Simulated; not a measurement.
# InAs (wurtzite): the structure under pressure

The task, for InAs (wurtzite): follow the structure under pressure; the runs are relaxing cell and atoms and phonons.

Program: an electronic-structure code. Level of theory: DFT PBEsol, scalar-relativistic, plane waves, PAW. These are calculated values, not measurements.

## 1. The starting structure

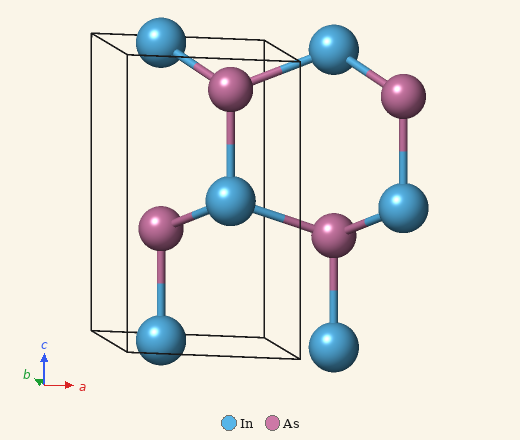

The starting structure, seen slightly off an axis (indium blue, arsenic pink). 2×1×1 cells are drawn. Atoms on the faces are drawn again on the opposite ones.

As a file:

```xyz
4
Lattice="4.2740 0.0000 0.0000 -2.1370 3.7014 0.0000 0.0000 0.0000 7.0250" Properties=species:S:1:pos:R:3 pbc="T T T"
In    0.0000    2.4676    0.0000
In    2.1370    1.2338    3.5125
As    0.0000    2.4676    2.6344
As    2.1370    1.2338    6.1469
```

## 2. Cell and atoms relaxed at 0 GPa

File input.yaml:

```yaml
crystal:
  lattice:
    - [4.274, 0.0, 0.0]
    - [-2.137, 3.7013925758, 0.0]
    - [0.0, 0.0, 7.025]
  atoms:
    - { symbol: In, position: [0.3333333333, 0.6666666667, 0.0] }
    - { symbol: In, position: [0.6666666667, 0.3333333333, 0.5] }
    - { symbol: As, position: [0.3333333333, 0.6666666667, 0.375] }
    - { symbol: As, position: [0.6666666667, 0.3333333333, 0.875] }
scf:
  occupations: { method: gaussian, width: 0.02 }
output:
  forces: true
  stress: true
  eigenvalues: true
  write_density: true
  write_potential: true
  elf: true
  volumetric_format: npy
hamiltonian:
  xc: pbesol
basis:
  ecutwfc: 500
kpoints:
  mp_grid: { grid: [12, 12, 8] }
relax:
  f_tol: 0.001
  max_steps: 60
  cell: { stress_tol: 0.01, p_target: 0 }
```

Launch:

```bash
dft run input.yaml --threads 2 --pin off --max-ram 6144MiB --backend cpu --events-out ev --progress --plain --runs-dir out
```

Log, cut to the lines that bear on the results:

```text
Warning: RAYON_NUM_THREADS=2 ignored (pool sized by the plan → 2); use --threads N
[...]
Pseudopotentials: kind: paw
Pseudopotential: In, paw, valence charge 13, recommended cutoff 420 eV (normal), In.paw
Pseudopotential: As, paw, valence charge 15, recommended cutoff 420 eV (normal), As.paw
Functional definition: PBEsol
[...]
Crystal: 4 atoms, lattice volume = 111.134 Å³
Basis set: ecut = 500 eV, 2803 PW (Γ), exchange–correlation on 64×64×108 points (8 copies of the dense FFT grid, shifted against one another)
Bands: 34, of which v1, the nominal top of the filled ones, is band 28 counted from 1 (27 counted from 0)
Symmetry: 12 space group operations
Space group: P63mc (ITA 186), of the structure as read, at distance tolerance 4.8e-5 Å
[...]
--- Relaxed structure (4 steps of the walk, 4 accepted, 1 SCFs on fresh bases) ---
  F+E_penalty+E_count = -20677.62913114 eV   max|allowed force component| = 3.296e-4 eV/Å   (the final SCF, on the basis selected at the relaxed cell)
  cell:  # Å, volume = 112.7031 Å³
    - [4.294339276621465, -3.763522198858062e-19, -7.351874182309743e-19]
    - [-2.1471696383107326, 3.7190069060234783, 3.6759370911548794e-19]
    - [-1.2083976633259124e-18, 3.752121434243446e-34, 7.056874829322838]
  atoms:
    - { symbol: In, position: [0.3333333333333333, 0.6666666666666666, 0.00028568090993586257] }
    - { symbol: In, position: [0.6666666666666665, 0.3333333333333333, 0.500285680909936] }
    - { symbol: As, position: [0.3333333333333333, 0.6666666666666666, 0.37471431909006414] }
    - { symbol: As, position: [0.6666666666666665, 0.3333333333333333, 0.8747143190900641] }
```

Wall time 2.2 min (2 threads of Arm Neoverse V2, shared host); peak memory 0.71 GiB.

The steps of the relaxation:

| step | energy from step 1 (eV/cell) | largest force component (eV/Å) | pressure (GPa) | volume (Å³) |
| --- | --- | --- | --- | --- |
| 1 | 0.0000 | 0.0351 | 0.81 | 111.13 |
| 2 | -0.0032 | 0.0146 | -0.34 | 113.40 |
| 3 | -0.0040 | 0.0009 | -0.01 | 112.72 |
| 4 | -0.0040 | 0.0003 | 0.00 | 112.70 |
| 5 | -0.0041 | 0.0003 | 0.00 | 112.70 |

Step 1 is the start. Step 5 repeats the geometry before it on a plane-wave basis chosen anew for that cell, so its energy need not be comparable with the rows above.

«Before» is this run's own start.

|  | before | after | change |
| --- | --- | --- | --- |
| a (Å) | 4.274 | 4.294 | +0.5 % |
| b (Å) | 4.274 | 4.294 | +0.5 % |
| c (Å) | 7.025 | 7.057 | +0.5 % |
| volume (Å³/atom) | 27.78 | 28.18 | +1.4 % |
| shortest distance (Å) | 2.619 | 2.633 | +0.5 % |
| space group (0.01 Å) | P6_3mc | P6_3mc | same |

Forces and stress were held to the start's 12 operations: a distortion of lower symmetry was not tested.

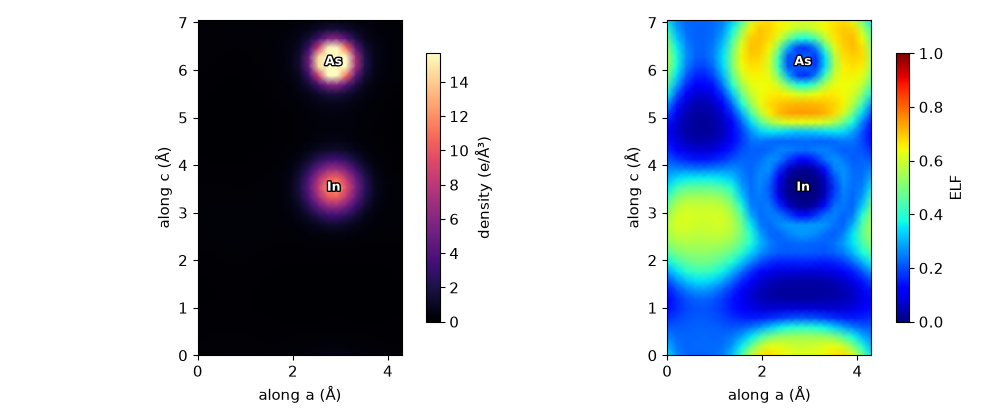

Density (left) and ELF (right) in a lattice plane of the grid's cell (edges 4.29 and 7.06 Å, at 0.333 of the third edge), which holds In and As. Only atoms in the plane are labelled; the density scale stops at 15.67 e/Å³. Both are smooth fields of the valence electrons: close to the nuclei they are not physical.

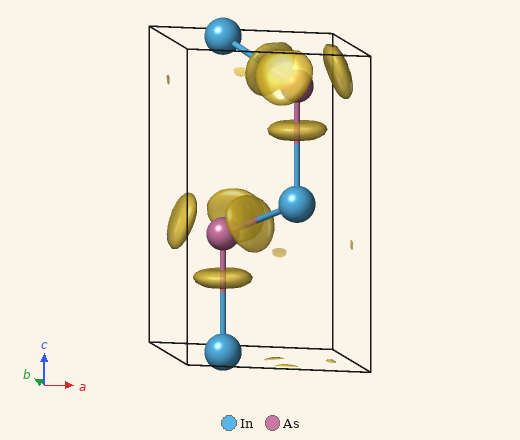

Surface of ELF = 0.69, drawn in one cell.

Outside the cores ELF peaks at 0.75 on the As–In line, 1.1 Å from As.

[end of part 1 of 4]
